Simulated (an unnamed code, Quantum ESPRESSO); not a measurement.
# Band offsets of the InAs/MgSe(110) superlattice, 5 + 5 layers, a = 5.968 Å, part 2 of 7

Wanted: the band alignment of the InAs/MgSe(110) superlattice, 5 + 5 layers, a = 5.968 Å.

Quantum ESPRESSO 7.5; plane-wave DFT, LDA, GBRV ultrasoft pseudopotentials; cross-check by the unnamed code with PAW datasets.

So far. Step 3 (Ground state of bulk InAs): The run needed 8 iterations to bring the estimated error under 1e-07 Ry.

**4. Bands along a path of bulk InAs**

A bands run reads the converged density and follows the path given under K_POINTS.

Input file a.bands.in:

```
&control
  prefix = 'a.bands'
  outdir = './out'
  pseudo_dir = './pseudo'
  calculation = 'bands'
/
&system
  ibrav = 0
  nat = 4
  ntyp = 2
  ecutwfc = 40
  ecutrho = 200
  occupations = 'smearing'
  smearing = 'fd'
  degauss = 0.002
  nbnd = 26
/
&electrons
  conv_thr = 1e-07
  mixing_beta = 0.5
  electron_maxstep = 120
/
ATOMIC_SPECIES
  In  114.8180  in_lda_v1.4.uspp.F.UPF
  As  74.9216  as_lda_v1.uspp.F.UPF
CELL_PARAMETERS angstrom
  5.96800000000000 0.00000000000000 0.00000000000000
  0.00000000000000 4.22001327012132 0.00000000000000
  0.00000000000000 0.00000000000000 4.22001327012132
ATOMIC_POSITIONS crystal
  In  0.000000000000 0.000000000000 0.000000000000
  As  0.250000000000 0.500000000000 0.000000000000
  In  0.500000000000 0.500000000000 0.500000000000
  As  0.750000000000 0.000000000000 0.500000000000
K_POINTS crystal_b
6
  0.0000000000 0.0000000000 0.0000000000 20
  1.0000000000 0.0000000000 0.0000000000 1
  0.0000000000 0.0000000000 0.0000000000 20
  0.5000000000 0.0000000000 0.5000000000 1
  0.0000000000 0.0000000000 0.0000000000 20
  0.0000000000 0.5000000000 0.5000000000 1
```

On the command line:

```bash
> cp -r out/a.save out/a.bands.save
> cp out/a.xml out/a.bands.xml
> OMP_NUM_THREADS=1 mpirun -n 4 pw.x -nk 4 -in a.bands.in > a.bands.out
```

Output:

```text
[banner, memory and clock lines left out]
Program PWSCF v.7.5 starts

          URL

     Atomic positions and unit cell read from directory:
     ./out/a.bands.save/

     Found identity + (  0.5000 -0.5000 -0.5000) symmetry
     This is a supercell, fractional translations are disabled
     Message from routine setup:
     using ibrav=0 with symmetry is DISCOURAGED, use correct ibrav instead

     G-vector sticks info

     bravais-lattice index     =            0
     lattice parameter (alat)  =      11.2779  a.u.
     unit-cell volume          =     717.2211 (a.u.)^3
     number of atoms/cell      =            4
     number of atomic types    =            2
     number of electrons       =        36.00
     number of Kohn-Sham states=           26
     kinetic-energy cutoff     =      40.0000  Ry
     charge density cutoff     =     200.0000  Ry
     Exchange-correlation= SLA  PZ   NOGX NOGC
                           (   1   1   0   0   0   0   0)

     celldm(1)=  11.277886  celldm(2)=   0.000000  celldm(3)=   0.000000
     celldm(4)=   0.000000  celldm(5)=   0.000000  celldm(6)=   0.000000

     crystal axes: (cart. coord. in units of alat)
               a(1) = (   1.000000   0.000000   0.000000 )
               a(2) = (   0.000000   0.707107   0.000000 )
               a(3) = (   0.000000   0.000000   0.707107 )

     reciprocal axes: (cart. coord. in units 2 pi/alat)
               b(1) = (  1.000000  0.000000  0.000000 )
               b(2) = (  0.000000  1.414214  0.000000 )
               b(3) = (  0.000000  0.000000  1.414214 )

     PseudoPot. # 1 for In read from file:
     ./pseudo/in_lda_v1.4.uspp.F.UPF
     Pseudo is Ultrasoft + core correction, Zval = 13.0
     Generated by new atomic code, or converted to UPF format
     Using radial grid of  889 points,  6 beta functions with:
                l(1) =   0
                l(2) =   0
                l(3) =   1
                l(4) =   1
                l(5) =   2
                l(6) =   2
     Q(r) pseudized with  6 coefficients,  rinner =    1.400   1.400   1.400
                                                       1.400   1.400

     PseudoPot. # 2 for As read from file:
     ./pseudo/as_lda_v1.uspp.F.UPF
     Pseudo is Ultrasoft + core correction, Zval =  5.0
     Generated by new atomic code, or converted to UPF format
     Using radial grid of  875 points,  6 beta functions with:
                l(1) =   0
                l(2) =   0
                l(3) =   1
                l(4) =   1
                l(5) =   2
                l(6) =   2
     Q(r) pseudized with  8 coefficients,  rinner =    1.300   1.300   1.300
                                                       1.300   1.300

     atomic species   valence    mass     pseudopotential
     In               13.00   114.81800     In( 1.00)
     As                5.00    74.92160     As( 1.00)

      8 Sym. Ops. (no inversion) found

   Cartesian axes

     site n.     atom                  positions (alat units)
         1        In     tau(   1) = (   0.0000000   0.0000000   0.0000000  )
         2        As     tau(   2) = (   0.2500000   0.3535534   0.0000000  )
         3        In     tau(   3) = (   0.5000000   0.3535534   0.3535534  )
         4        As     tau(   4) = (   0.7500000   0.0000000   0.3535534  )

     number of k points=    63  Fermi-Dirac smearing, width (Ry)=  0.0020
                       cart. coord. in units 2pi/alat
        k(    1) = (   0.0000000   0.0000000   0.0000000), wk =   0.0317460
        k(    2) = (   0.0500000   0.0000000   0.0000000), wk =   0.0317460
        k(    3) = (   0.1000000   0.0000000   0.0000000), wk =   0.0317460
        k(    4) = (   0.1500000   0.0000000   0.0000000), wk =   0.0317460
        k(    5) = (   0.2000000   0.0000000   0.0000000), wk =   0.0317460
        k(    6) = (   0.2500000   0.0000000   0.0000000), wk =   0.0317460
        k(    7) = (   0.3000000   0.0000000   0.0000000), wk =   0.0317460
        k(    8) = (   0.3500000   0.0000000   0.0000000), wk =   0.0317460
        k(    9) = (   0.4000000   0.0000000   0.0000000), wk =   0.0317460
        k(   10) = (   0.4500000   0.0000000   0.0000000), wk =   0.0317460
        k(   11) = (   0.5000000   0.0000000   0.0000000), wk =   0.0317460
        k(   12) = (   0.5500000   0.0000000   0.0000000), wk =   0.0317460
        k(   13) = (   0.6000000   0.0000000   0.0000000), wk =   0.0317460
        k(   14) = (   0.6500000   0.0000000   0.0000000), wk =   0.0317460
        k(   15) = (   0.7000000   0.0000000   0.0000000), wk =   0.0317460
        k(   16) = (   0.7500000   0.0000000   0.0000000), wk =   0.0317460
        k(   17) = (   0.8000000   0.0000000   0.0000000), wk =   0.0317460
        k(   18) = (   0.8500000   0.0000000   0.0000000), wk =   0.0317460
        k(   19) = (   0.9000000   0.0000000   0.0000000), wk =   0.0317460
        k(   20) = (   0.9500000   0.0000000   0.0000000), wk =   0.0317460
        k(   21) = (   1.0000000   0.0000000   0.0000000), wk =   0.0317460
        k(   22) = (   0.0000000   0.0000000   0.0000000), wk =   0.0317460
        k(   23) = (   0.0250000   0.0000000   0.0353553), wk =   0.0317460
        k(   24) = (   0.0500000   0.0000000   0.0707107), wk =   0.0317460
        k(   25) = (   0.0750000   0.0000000   0.1060660), wk =   0.0317460
        k(   26) = (   0.1000000   0.0000000   0.1414214), wk =   0.0317460
        k(   27) = (   0.1250000   0.0000000   0.1767767), wk =   0.0317460
        k(   28) = (   0.1500000   0.0000000   0.2121320), wk =   0.0317460
        k(   29) = (   0.1750000   0.0000000   0.2474874), wk =   0.0317460
        k(   30) = (   0.2000000   0.0000000   0.2828427), wk =   0.0317460
        k(   31) = (   0.2250000   0.0000000   0.3181981), wk =   0.0317460
        k(   32) = (   0.2500000   0.0000000   0.3535534), wk =   0.0317460
        k(   33) = (   0.2750000   0.0000000   0.3889087), wk =   0.0317460
        k(   34) = (   0.3000000   0.0000000   0.4242641), wk =   0.0317460
        k(   35) = (   0.3250000   0.0000000   0.4596194), wk =   0.0317460
        k(   36) = (   0.3500000   0.0000000   0.4949747), wk =   0.0317460
        k(   37) = (   0.3750000   0.0000000   0.5303301), wk =   0.0317460
        k(   38) = (   0.4000000   0.0000000   0.5656854), wk =   0.0317460
        k(   39) = (   0.4250000   0.0000000   0.6010408), wk =   0.0317460
        k(   40) = (   0.4500000   0.0000000   0.6363961), wk =   0.0317460
        k(   41) = (   0.4750000   0.0000000   0.6717514), wk =   0.0317460
        k(   42) = (   0.5000000   0.0000000   0.7071068), wk =   0.0317460
        k(   43) = (   0.0000000   0.0000000   0.0000000), wk =   0.0317460
[...]
13.2901  13.6727

          k = 0.4000 0.0000 0.5657 (  3036 PWs)   bands (ev):

    -7.7548  -7.7391  -7.5635  -7.5634  -7.5590  -7.5552  -7.4486  -7.4449
    -7.4446  -7.4416  -4.0123  -3.7437   0.8461   1.1827   5.0613   5.5673
     5.8274   5.8277   7.7348   8.4171  11.0979  11.4811  11.4812  11.8230
    13.4186  13.7766

          k = 0.4250 0.0000 0.6010 (  3050 PWs)   bands (ev):

    -7.7535  -7.7446  -7.5626  -7.5626  -7.5601  -7.5578  -7.4461  -7.4441
    -7.4439  -7.4420  -3.9186  -3.7616   0.8057   0.9995   5.3065   5.6438
     5.7938   5.7941   7.7088   8.1560  11.2148  11.4701  11.4702  11.6644
    13.4924  13.7559

          k = 0.4500 0.0000 0.6364 (  3042 PWs)   bands (ev):

    -7.7525  -7.7486  -7.5619  -7.5618  -7.5608  -7.5597  -7.4443  -7.4433
    -7.4431  -7.4422  -3.8463  -3.7744   0.7753   0.8631   5.5266   5.7018
     5.7696   5.7699   7.6900   7.9171  11.3313  11.4605  11.4606  11.5476
    13.5299  13.6694

          k = 0.4750 0.0000 0.6718 (  3048 PWs)   bands (ev):

    -7.7520  -7.7511  -7.5616  -7.5615  -7.5612  -7.5609  -7.4432  -7.4428
    -7.4427  -7.4423  -3.8005  -3.7822   0.7564   0.7787   5.6886   5.7381
     5.7550   5.7553   7.6785   7.7412  11.4189  11.4540  11.4541  11.4760
    13.5464  13.5850

          k = 0.5000 0.0000 0.7071 (  3076 PWs)   bands (ev):

    -7.7520  -7.7519  -7.5618  -7.5617  -7.5615  -7.5615  -7.4430  -7.4428
    -7.4427  -7.4425  -3.7848  -3.7848   0.7500   0.7501   5.7501   5.7501
     5.7503   5.7504   7.6747   7.6747  11.4517  11.4518  11.4518  11.4519
    13.5510  13.5510

          k = 0.0000 0.0000 0.0000 (  2995 PWs)   bands (ev):

    -7.8171  -7.5975  -7.5975  -7.5974  -7.5024  -7.5024  -7.4997  -7.4518
    -7.4515  -7.4253  -5.4001  -3.1959   0.6976   4.3246   4.3246   6.5621
     6.8184   6.8189   6.8189   8.1717   8.7656  10.6461  10.6461  10.6462
    14.2376  16.0420

          k = 0.0000 0.0354 0.0354 (  3019 PWs)   bands (ev):

    -7.8168  -7.5994  -7.5970  -7.5969  -7.5039  -7.5035  -7.4984  -7.4518
    -7.4515  -7.4258  -5.3905  -3.1944   0.7009   4.3057   4.3060   6.2853
     6.7896   6.7902   7.0957   8.2161   8.8065  10.6064  10.6841  10.6842
    14.2976  15.8943

          k = 0.0000 0.0707 0.0707 (  3029 PWs)   bands (ev):

    -7.8153  -7.6048  -7.5953  -7.5951  -7.5060  -7.5057  -7.4957  -7.4528
    -7.4510  -7.4267  -5.3618  -3.1900   0.7104   4.2518   4.2535   5.9126
     6.7070   6.7076   7.4676   8.3461   8.9263  10.4952  10.7945  10.7946
    14.4681  15.6277

          k = 0.0000 0.1061 0.1061 (  3037 PWs)   bands (ev):

    -7.8126  -7.6135  -7.5927  -7.5926  -7.5099  -7.5073  -7.4924  -7.4540
    -7.4502  -7.4280  -5.3144  -3.1829   0.7254   4.1709   4.1759   5.5355
     6.5800   6.5805   7.8407   8.5530   9.1170  10.3310  10.9678  10.9679
    14.7182  15.2907

          k = 0.0000 0.1414 0.1414 (  3049 PWs)   bands (ev):

    -7.8091  -7.6251  -7.5894  -7.5892  -7.5147  -7.5086  -7.4889  -7.4557
    -7.4494  -7.4297  -5.2489  -3.1741   0.7449   4.0731   4.0841   5.1597
     6.4201   6.4206   8.2051   8.8257   9.3675  10.1343  11.1922  11.1923
    14.7621  14.8095

          k = 0.0000 0.1768 0.1768 (  3057 PWs)   bands (ev):

    -7.8051  -7.6390  -7.5847  -7.5846  -7.5203  -7.5096  -7.4852  -7.4578
    -7.4481  -7.4322  -5.1660  -3.1642   0.7672   3.9694   3.9891   4.7865
     6.2389   6.2393   8.5524   9.1530   9.6654   9.9215  11.4566  11.4567
    14.2065  14.4394

          k = 0.0000 0.2121 0.2121 (  3053 PWs)   bands (ev):

    -7.8011  -7.6545  -7.5792  -7.5791  -7.5261  -7.5104  -7.4814  -7.4600
    -7.4464  -7.4348  -5.0667  -3.1543   0.7902   3.8697   3.8999   4.4167
     6.0456   6.0461   8.8720   9.5249   9.7048   9.9974  11.7514  11.7515
    13.6438  14.0738

          k = 0.0000 0.2475 0.2475 (  3047 PWs)   bands (ev):

    -7.7972  -7.6710  -7.5729  -7.5728  -7.5315  -7.5110  -7.4778  -7.4630
    -7.4446  -7.4374  -4.9521  -3.1453   0.8117   3.7826   3.8237   4.0510
     5.8478   5.8483   9.1491   9.4924   9.9321  10.3468  12.0693  12.0694
    13.0872  13.6512

          k = 0.0000 0.2828 0.2828 (  3067 PWs)   bands (ev):

    -7.7941  -7.6882  -7.5662  -7.5661  -7.5360  -7.5116  -7.4747  -7.4664
    -7.4430  -7.4398  -4.8232  -3.1381   0.8294   3.6899   3.7151   3.7657
     5.6512   5.6516   9.2880   9.3684  10.3629  10.6876  12.4048  12.4049
    12.5494  13.2518

          k = 0.0000 0.3182 0.3182 (  3063 PWs)   bands (ev):

    -7.7921  -7.7054  -7.5588  -7.5587  -7.5390  -7.5117  -7.4725  -7.4698
    -7.4419  -7.4411  -4.6816  -3.1335   0.8409   3.3345   3.6724   3.7296
     5.4601   5.4606   9.0995   9.5094  10.7886  10.9674  12.0596  12.7537
    12.7538  12.9362

          k = 0.0000 0.3536 0.3536 (  3063 PWs)   bands (ev):

    -7.7913  -7.7224  -7.5514  -7.5513  -7.5399  -7.5117  -7.4737  -7.4715
    -7.4426  -7.4390  -4.5288  -3.1319   0.8450   2.9858   3.6577   3.7173
     5.2779   5.2783   8.9260   9.5679  11.0424  11.0853  11.7843  12.8062
    13.1128  13.1130

          k = 0.0000 0.3889 0.3889 (  3071 PWs)   bands (ev):

    -7.7922  -7.7387  -7.5439  -7.5438  -7.5390  -7.5117  -7.4776  -7.4724
    -7.4419  -7.4368  -4.3669  -3.1335   0.8410   2.6459   3.6723   3.7296
     5.1071   5.1076   8.7699   9.5503  10.7886  10.9673  12.0595  12.9362
    13.4798  13.4800

          k = 0.0000 0.4243 0.4243 (  3079 PWs)   bands (ev):

    -7.7942  -7.7539  -7.5368  -7.5367  -7.5359  -7.5115  -7.4816  -7.4746
    -7.4400  -7.4348  -4.1981  -3.1381   0.8294   2.3168   3.7149   3.7657
     4.9499   4.9504   8.6322   9.4754  10.3630  10.6876  12.5493  13.2519
    13.8523  13.8525

          k = 0.0000 0.4596 0.4596 (  3080 PWs)   bands (ev):

    -7.7972  -7.7682  -7.5314  -7.5298  -7.5297  -7.5110  -7.4852  -7.4776
    -7.4375  -7.4330  -4.0256  -3.1453   0.8119   2.0019   3.7824   3.8237
     4.8079   4.8084   8.5137   9.3656   9.9322  10.3467  13.0871  13.6513
    14.1672  14.2279

          k = 0.0000 0.4950 0.4950 (  3086 PWs)   bands (ev):

    -7.8012  -7.7807  -7.5260  -7.5232  -7.5231  -7.5104  -7.4886  -7.4813
    -7.4350  -7.4312  -3.8533  -3.1543   0.7903   1.7053   3.8694   3.8999
     4.6825   4.6829   8.4142   9.2406   9.5250   9.9973  13.6437  14.0803
    14.4975  14.6037

          k = 0.0000 0.5303 0.5303 (  3078 PWs)   bands (ev):

    -7.8052  -7.7916  -7.5203  -7.5172  -7.5171  -7.5096  -7.4916  -7.4851
    -7.4324  -7.4296  -3.6863  -3.1642   0.7673   1.4323   3.9691   3.9891
     4.5747   4.5751   8.3336   9.1151   9.1531   9.6654  14.2064  14.5103
    14.8461  14.9748

          k = 0.0000 0.5657 0.5657 (  3078 PWs)   bands (ev):

    -7.8092  -7.8008  -7.5146  -7.5121  -7.5120  -7.5085  -7.4942  -7.4888
    -7.4299  -7.4283  -3.5310  -3.1741   0.7451   1.1896   4.0728   4.0842
     4.4854   4.4858   8.2710   8.8258   8.9997   9.3675  14.7620  14.9220
    15.1931  15.3337

          k = 0.0000 0.6010 0.6010 (  3090 PWs)   bands (ev):

    -7.8127  -7.8080  -7.5098  -7.5080  -7.5079  -7.5072  -7.4966  -7.4923
    -7.4282  -7.4272  -3.3954  -3.1830   0.7256   0.9857   4.1705   4.1759
     4.4152   4.4157   8.2252   8.5531   8.9021   9.1170  15.2906  15.2992
    15.5164  15.6672

          k = 0.0000 0.6364 0.6364 (  3102 PWs)   bands (ev):

    -7.8154  -7.8132  -7.5059  -7.5057  -7.5052  -7.5050  -7.4984  -7.4955
    -7.4270  -7.4264  -3.2887  -3.1900   0.7106   0.8299   4.2515   4.2535
     4.3648   4.3652   8.1946   8.3462   8.8279   8.9264  15.6279  15.7566
    15.7884  15.9523

          k = 0.0000 0.6718 0.6718 (  3092 PWs)   bands (ev):

    -7.8169  -7.8162  -7.5039  -7.5035  -7.5033  -7.5031  -7.4994  -7.4982
    -7.4261  -7.4258  -3.2199  -3.1945   0.7011   0.7315   4.3053   4.3060
     4.3343   4.3348   8.1773   8.2162   8.7815   8.8066  15.8945  15.9751
    16.0976  16.1531

          k = 0.0000 0.7071 0.7071 (  3048 PWs)   bands (ev):

    -7.8172  -7.8172  -7.5025  -7.5024  -7.5024  -7.5021  -7.4996  -7.4994
    -7.4256  -7.4254  -3.1960  -3.1960   0.6978   0.6979   4.3242   4.3242
     4.3246   4.3247   8.1718   8.1718   8.7656   8.7657  16.0424  16.0424
    16.2271  16.2272

     XML data file, pseudopotentials, collected wavefunctions

```

This step gave:

| Quantity | Value |
| --- | --- |
| valence top, on the run's zero | 6.819 eV |
| conduction bottom, on the run's zero | 6.819 eV |

Band numbers count within the set of bands kept for display; the cell holds two formula units, so the X point along 001 folds onto the zone centre. Electronic bands along the path, in eV, zero at the Fermi level; # counts the bands kept:

```tsv
point	#3	#4	#5	#6	#7	#8	#9	#10
L	-1.09	-1.09	-1.09	-1.09	0.83	0.83	4.61	4.61
Γ	-2.52	-0.28	-0.03	-0.03	-0.03	1.33	1.92	3.80
X	-2.52	-2.52	-2.52	-2.52	1.33	1.33	1.92	1.92
```

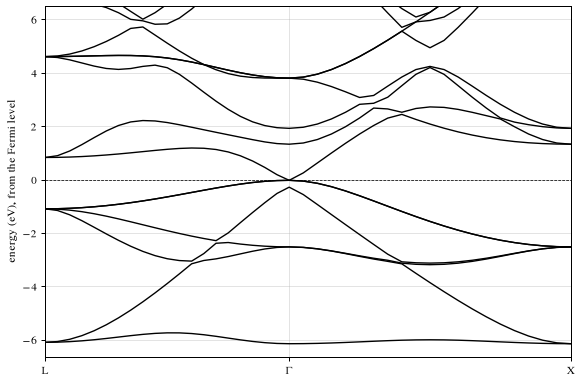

Electronic bands along the path.

By band count these two levels touch or overlap: there is no gap, and they are no band edges.

**5. Electrostatic potential of bulk InAs**

plot_num = 11 writes the bare and Hartree potential, whose mean serves as the common reference.

Input file a.pot.in:

```
&inputpp
  prefix = 'a'
  outdir = './out'
  filplot = 'a.pot.dat'
  plot_num = 11
/
```

On the command line:

```bash
> OMP_NUM_THREADS=1 mpirun -n 4 pp.x -in a.pot.in > a.pot.out
```

Output:

```text
[banner, memory and clock lines left out]
Program POST-PROC v.7.5 starts

          URL

     ./out/a.save/

     IMPORTANT: XC functional enforced from input :
     Exchange-correlation= PZ
                           (   1   1   0   0   0   0   0)
     Any further DFT definition will be discarded
     Please, verify this is what you really want

     Calling punch_plot, plot_num =  11
     Writing data to file  a.pot.dat
     Message from routine chdens:
     namelist plot not found or invalid, exiting
```

Electrostatic potential energy of an electron; zero at the Fermi level. Table of potential energy, planar mean by z:

```tsv
z (Å)	potential energy, planar mean (eV)
0.00	6.68
0.35	1.75
0.59	-2.00
0.94	0.0968
1.29	-0.724
1.52	-2.00
1.88	4.26
2.23	6.04
2.58	-0.645
2.81	-1.80
3.17	0.378
3.52	-1.80
3.75	-0.645
4.10	6.04
```

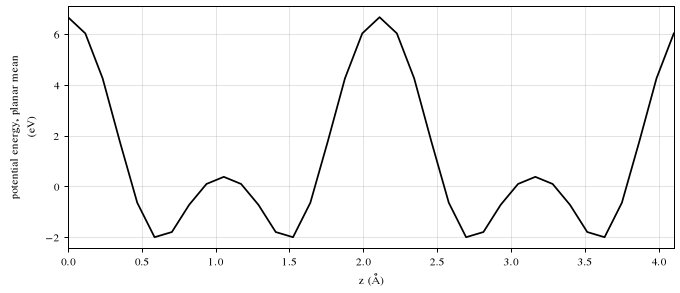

Potential energy, planar mean against z.

**6. Planar and running averages of bulk InAs**

average.x takes the planar mean and smooths it over a window of one repeat.

Input file a.avg.in:

```
1
a.pot.dat
1.0
40
3
7.9746693228
```

On the command line:

```bash
> OMP_NUM_THREADS=1 average.x < a.avg.in > a.avg.out
```

Output:

```text
[banner, memory and clock lines left out]
Program AVERAGE v.7.5 starts

          URL

     Reading header from file  a.pot.dat
     Reading data from file  a.pot.dat
     Output written to file avg.dat

[...]
```

This step gave:

| Property | Result |
| --- | --- |
| average.x's running mean over the crystal, on the run's own zero | 8.012 eV |
| mean potential by an exact Fourier window over the crystal, on the run's own zero | 8.012 eV |

Electrostatic potential energy of an electron; zero at the Fermi level; window 4.2200 Å. The potential energy, running mean stays at 1.17 eV for z from 0 to 4.11 Å.

(Continued in part 3 of 7.)

[Logs are printed without paths, hosts, clocks, repeated set-up lines and the standing remarks that a program may print on its own settings, such as how far it seeks lower states.]

[Hosts, paths, dates, database ids (printed as entryN), source tags and the programs' standing remarks are cut or masked in the printed files.]

[Maps of the electrostatic potential energy from the unnamed code leave out the sawtooth potential of an applied field or a dipole correction, so their vacuum need not be flat; planar profiles and work functions include it.]
